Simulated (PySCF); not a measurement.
## Energy and gradient calculation of SiNH2Cl2O (part 2 of 2)

Continued. System: SiNH2Cl2O, multiplicity 2. Method: B3LYP/6-31G*, UKS (PySCF 2.14.0). The geometry comes from this level: PBE0-D4/def2-TZVP.

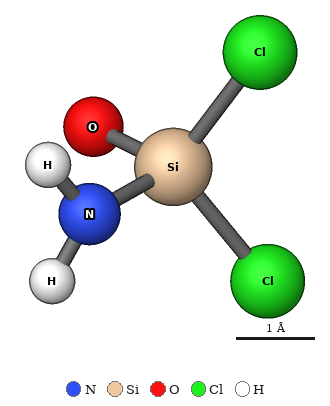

*The input geometry (ball-and-stick view, seen at a tilt).*

**Output, continued**
```
MO #62  energy= 0.860548338736907  | 0.863463989240783  occ= 0 | 0
MO #63  energy= 0.873932468973273  | 0.876381460924681  occ= 0 | 0
MO #64  energy= 0.874528064894472  | 0.881503531863351  occ= 0 | 0
MO #65  energy= 0.895726292836765  | 0.899253302902947  occ= 0 | 0
MO #66  energy= 0.904727249704568  | 0.907686097911442  occ= 0 | 0
MO #67  energy= 0.962398121389864  | 0.970344731598979  occ= 0 | 0
MO #68  energy= 0.997052162633662  | 0.999117733200412  occ= 0 | 0
MO #69  energy= 1.01818010348165   | 1.02025752174827   occ= 0 | 0
MO #70  energy= 1.05417132872969   | 1.06443658347822   occ= 0 | 0
MO #71  energy= 1.06595307357136   | 1.11854597296063   occ= 0 | 0
MO #72  energy= 1.12226614709676   | 1.13069517277768   occ= 0 | 0
MO #73  energy= 1.2120894693927    | 1.2175853685678    occ= 0 | 0
MO #74  energy= 1.26703226498868   | 1.2721800744306    occ= 0 | 0
MO #75  energy= 1.31566409504166   | 1.31597082840655   occ= 0 | 0
MO #76  energy= 1.52551076916214   | 1.55169035248042   occ= 0 | 0
MO #77  energy= 1.64651044074522   | 1.66587699282329   occ= 0 | 0
MO #78  energy= 1.71049174168901   | 1.73252723918158   occ= 0 | 0
MO #79  energy= 1.77000275486319   | 1.81405901436878   occ= 0 | 0
MO #80  energy= 1.78571761998007   | 1.83335498113962   occ= 0 | 0
MO #81  energy= 1.98065954860975   | 1.99018530451468   occ= 0 | 0
MO #82  energy= 1.99265332382603   | 2.02416606047006   occ= 0 | 0
MO #83  energy= 2.0938317000826    | 2.11564006487601   occ= 0 | 0
MO #84  energy= 2.31133419616585   | 2.32179711686262   occ= 0 | 0
MO #85  energy= 2.35229870574915   | 2.35567400313326   occ= 0 | 0
MO #86  energy= 2.64901472984636   | 2.67008575362175   occ= 0 | 0

To work with the spin densities directly, `use mulliken_meta_spin()` only printing them here.

 ** Mulliken spin pop alpha/beta on meta-lowdin orthogonal AOs **
 ** Mulliken Spin Density (per AO)  **
spin_pop of  0 N 1s       -0.00000
spin_pop of  0 N 2s        0.00760
spin_pop of  0 N 3s       -0.00013
spin_pop of  0 N 2px       0.06370
spin_pop of  0 N 2py       0.05883
spin_pop of  0 N 2pz       0.15242
spin_pop of  0 N 3px      -0.00137
spin_pop of  0 N 3py      -0.00068
spin_pop of  0 N 3pz       0.00026
spin_pop of  0 N 3dxy     -0.00008
spin_pop of  0 N 3dyz     -0.00017
spin_pop of  0 N 3dz^2     0.00002
spin_pop of  0 N 3dxz     -0.00024
spin_pop of  0 N 3dx2-y2    0.00003
spin_pop of  1 Si 1s        0.00000
spin_pop of  1 Si 2s       -0.00000
spin_pop of  1 Si 3s       -0.00800
spin_pop of  1 Si 4s       -0.00036
spin_pop of  1 Si 2px      -0.00000
spin_pop of  1 Si 2py       0.00000
spin_pop of  1 Si 2pz      -0.00000
spin_pop of  1 Si 3px      -0.01974
spin_pop of  1 Si 3py      -0.01144
spin_pop of  1 Si 3pz      -0.00478
spin_pop of  1 Si 4px      -0.00090
spin_pop of  1 Si 4py      -0.00064
spin_pop of  1 Si 4pz       0.00055
spin_pop of  1 Si 3dxy     -0.00012
spin_pop of  1 Si 3dyz     -0.00080
spin_pop of  1 Si 3dz^2    -0.00041
spin_pop of  1 Si 3dxz     -0.00056
spin_pop of  1 Si 3dx2-y2   -0.00078
spin_pop of  2 O 1s       -0.00000
spin_pop of  2 O 2s        0.00728
spin_pop of  2 O 3s       -0.00048
spin_pop of  2 O 2px       0.12387
spin_pop of  2 O 2py       0.01472
spin_pop of  2 O 2pz       0.62657
spin_pop of  2 O 3px      -0.00042
spin_pop of  2 O 3py      -0.00031
spin_pop of  2 O 3pz      -0.00035
spin_pop of  2 O 3dxy      0.00002
spin_pop of  2 O 3dyz      0.00025
spin_pop of  2 O 3dz^2     0.00031
spin_pop of  2 O 3dxz      0.00021
spin_pop of  2 O 3dx2-y2    0.00005
spin_pop of  3 Cl 1s       -0.00000
spin_pop of  3 Cl 2s       -0.00000
spin_pop of  3 Cl 3s       -0.00057
spin_pop of  3 Cl 4s       -0.00016
spin_pop of  3 Cl 2px      -0.00000
spin_pop of  3 Cl 2py      -0.00000
spin_pop of  3 Cl 2pz       0.00000
spin_pop of  3 Cl 3px      -0.00087
spin_pop of  3 Cl 3py      -0.00093
spin_pop of  3 Cl 3pz       0.00885
spin_pop of  3 Cl 4px      -0.00000
spin_pop of  3 Cl 4py      -0.00014
spin_pop of  3 Cl 4pz      -0.00009
spin_pop of  3 Cl 3dxy     -0.00002
spin_pop of  3 Cl 3dyz     -0.00000
spin_pop of  3 Cl 3dz^2    -0.00001
spin_pop of  3 Cl 3dxz     -0.00002
spin_pop of  3 Cl 3dx2-y2    0.00000
spin_pop of  4 Cl 1s       -0.00000
spin_pop of  4 Cl 2s       -0.00000
spin_pop of  4 Cl 3s       -0.00057
spin_pop of  4 Cl 4s       -0.00016
spin_pop of  4 Cl 2px      -0.00000
spin_pop of  4 Cl 2py       0.00000
spin_pop of  4 Cl 2pz       0.00000
spin_pop of  4 Cl 3px      -0.00094
spin_pop of  4 Cl 3py       0.00098
spin_pop of  4 Cl 3pz       0.00694
spin_pop of  4 Cl 4px      -0.00016
spin_pop of  4 Cl 4py      -0.00001
spin_pop of  4 Cl 4pz      -0.00006
spin_pop of  4 Cl 3dxy     -0.00001
spin_pop of  4 Cl 3dyz     -0.00002
spin_pop of  4 Cl 3dz^2    -0.00001
spin_pop of  4 Cl 3dxz     -0.00000
spin_pop of  4 Cl 3dx2-y2   -0.00001
spin_pop of  5 H 1s       -0.00793
spin_pop of  5 H 2s       -0.00002
spin_pop of  6 H 1s       -0.00793
spin_pop of  6 H 2s       -0.00002
 ** Mulliken Spin Density (per atom)  **
spin density of  0 N =      0.28018
spin density of  1 Si =     -0.04798
spin density of  2 O =      0.77171
spin density of  3 Cl =      0.00603
spin density of  4 Cl =      0.00596
spin density of  5 H =     -0.00795
spin density of  6 H =     -0.00795
 ** Mulliken pop alpha/beta on meta-lowdin orthogonal AOs **
 ** Mulliken pop       alpha | beta **
pop of  0 N 1s        0.99996 | 0.99996
pop of  0 N 2s        0.67202 | 0.66443
pop of  0 N 3s        0.00109 | 0.00122
pop of  0 N 2px       0.76005 | 0.69635
pop of  0 N 2py       0.70910 | 0.65027
pop of  0 N 2pz       0.78517 | 0.63275
pop of  0 N 3px       0.00337 | 0.00474
pop of  0 N 3py       0.00246 | 0.00314
pop of  0 N 3pz       0.00288 | 0.00262
pop of  0 N 3dxy      0.00068 | 0.00076
pop of  0 N 3dyz      0.00055 | 0.00072
pop of  0 N 3dz^2     0.00090 | 0.00088
pop of  0 N 3dxz      0.00062 | 0.00087
pop of  0 N 3dx2-y2    0.00085 | 0.00082
pop of  1 Si 1s        1.00000 | 1.00000
pop of  1 Si 2s        0.99992 | 0.99992
pop of  1 Si 3s        0.41391 | 0.42190
pop of  1 Si 4s        0.00858 | 0.00894
pop of  1 Si 2px       0.99994 | 0.99994
pop of  1 Si 2py       0.99994 | 0.99994
pop of  1 Si 2pz       0.99995 | 0.99995
pop of  1 Si 3px       0.30126 | 0.32100
pop of  1 Si 3py       0.30282 | 0.31426
pop of  1 Si 3pz       0.29133 | 0.29611
pop of  1 Si 4px       0.01231 | 0.01322
pop of  1 Si 4py       0.01253 | 0.01316
pop of  1 Si 4pz       0.00838 | 0.00783
pop of  1 Si 3dxy      0.00840 | 0.00853
pop of  1 Si 3dyz      0.00647 | 0.00727
pop of  1 Si 3dz^2     0.01014 | 0.01055
pop of  1 Si 3dxz      0.00790 | 0.00846
pop of  1 Si 3dx2-y2    0.01217 | 0.01295
pop of  2 O 1s        0.99998 | 0.99998
pop of  2 O 2s        0.90734 | 0.90006
pop of  2 O 3s        0.00168 | 0.00216
pop of  2 O 2px       0.89102 | 0.76716
pop of  2 O 2py       0.90450 | 0.88978
pop of  2 O 2pz       0.94018 | 0.31361
pop of  2 O 3px       0.00062 | 0.00104
pop of  2 O 3py       0.00077 | 0.00108
pop of  2 O 3pz       0.00062 | 0.00097
pop of  2 O 3dxy      0.00191 | 0.00189
pop of  2 O 3dyz      0.00137 | 0.00111
pop of  2 O 3dz^2     0.00097 | 0.00067
pop of  2 O 3dxz      0.00193 | 0.00171
pop of  2 O 3dx2-y2    0.00113 | 0.00107
pop of  3 Cl 1s        1.00000 | 1.00000
pop of  3 Cl 2s        0.99992 | 0.99992
pop of  3 Cl 3s        0.92752 | 0.92809
pop of  3 Cl 4s        0.00187 | 0.00203
pop of  3 Cl 2px       0.99996 | 0.99996
pop of  3 Cl 2py       0.99997 | 0.99997
pop of  3 Cl 2pz       0.99998 | 0.99998
pop of  3 Cl 3px       0.80470 | 0.80557
pop of  3 Cl 3py       0.93128 | 0.93221
pop of  3 Cl 3pz       0.95986 | 0.95102
pop of  3 Cl 4px       0.00215 | 0.00215
pop of  3 Cl 4py       0.00097 | 0.00111
pop of  3 Cl 4pz       0.00064 | 0.00072
pop of  3 Cl 3dxy      0.00227 | 0.00228
pop of  3 Cl 3dyz      0.00016 | 0.00017
pop of  3 Cl 3dz^2     0.00111 | 0.00111
pop of  3 Cl 3dxz      0.00080 | 0.00082
pop of  3 Cl 3dx2-y2    0.00206 | 0.00206
pop of  4 Cl 1s        1.00000 | 1.00000
pop of  4 Cl 2s        0.99992 | 0.99992
pop of  4 Cl 3s        0.92752 | 0.92808
pop of  4 Cl 4s        0.00187 | 0.00203
pop of  4 Cl 2px       0.99998 | 0.99998
pop of  4 Cl 2py       0.99996 | 0.99996
pop of  4 Cl 2pz       0.99997 | 0.99997
pop of  4 Cl 3px       0.96182 | 0.96277
pop of  4 Cl 3py       0.78662 | 0.78563
pop of  4 Cl 3pz       0.94744 | 0.94051
pop of  4 Cl 4px       0.00070 | 0.00086
pop of  4 Cl 4py       0.00233 | 0.00234
pop of  4 Cl 4pz       0.00073 | 0.00079
pop of  4 Cl 3dxy      0.00093 | 0.00094
pop of  4 Cl 3dyz      0.00159 | 0.00161
pop of  4 Cl 3dz^2     0.00089 | 0.00090
pop of  4 Cl 3dxz      0.00010 | 0.00010
pop of  4 Cl 3dx2-y2    0.00288 | 0.00289
pop of  5 H 1s        0.36317 | 0.37111
pop of  5 H 2s        0.00676 | 0.00678
pop of  6 H 1s        0.36318 | 0.37111
pop of  6 H 2s        0.00676 | 0.00678
In total            33.00000 | 32.00000
 ** Mulliken atomic charges   ( Nelec_alpha | Nelec_beta ) **
charge of  0N =     -0.59925  (     3.93972      3.65953 )
charge of  1Si =      1.16014  (     6.39594      6.44392 )
charge of  2O =     -0.53631  (     4.65401      3.88230 )
charge of  3Cl =     -0.26441  (     8.63522      8.62919 )
charge of  4Cl =     -0.26453  (     8.63524      8.62928 )
charge of  5H =      0.25218  (     0.36993      0.37788 )
charge of  6H =      0.25217  (     0.36994      0.37789 )
Dipole moment(X, Y, Z, Debye):  1.16969, -0.12868,  3.10757
```

The run was set up as follows.

**Input (input.py)**
```python
# N[Si]([O])(Cl)Cl
import pyscf.grad
from pyscf import gto, dft

mol = gto.M(
    atom='''
N      0.812582    -0.157225     1.845507
Si    -0.513250     0.106203    -1.081868
O      1.479845    -1.496096    -2.750874
Cl    -4.038912    -1.396130    -1.063349
Cl    -0.726600     3.796838    -2.092305
H      2.389181     0.829212     2.267293
H      0.713183    -1.811491     2.789047
''',
    verbose=4,
    spin=1,
    basis='6-31g*',
    max_memory=1860,
    unit='bohr',
)

myscf = dft.UKS(mol, xc='b3lyp')
myscf.grids.level = 5
myscf.conv_tol = 1e-10
myscf.kernel()
if not myscf.converged:
    myscf = myscf.newton().run(myscf.mo_coeff, myscf.mo_occ)

energy = myscf.e_tot
print('E = %.10f Eh' % energy)
grad = myscf.Gradients().kernel()
myscf.analyze()
```

Launched with:
```bash
OMP_NUM_THREADS=1 python input.py
```

**Key numbers**

- outcome: converged
- total energy: −1341.148236 hartree
- basis functions: 86
- largest force: 0.547 eV/Å
- ⟨S²⟩: 0.757
- dipole moment: 3.32 D
- hardware: 1 thread of Intel Xeon (Sapphire Rapids), 16 GiB of memory available, shared host
- wall time: 47 s
- peak memory: 0.86 GiB

Further notes kept with the run: the logged alpha LUMO, the gap or both are in doubt.
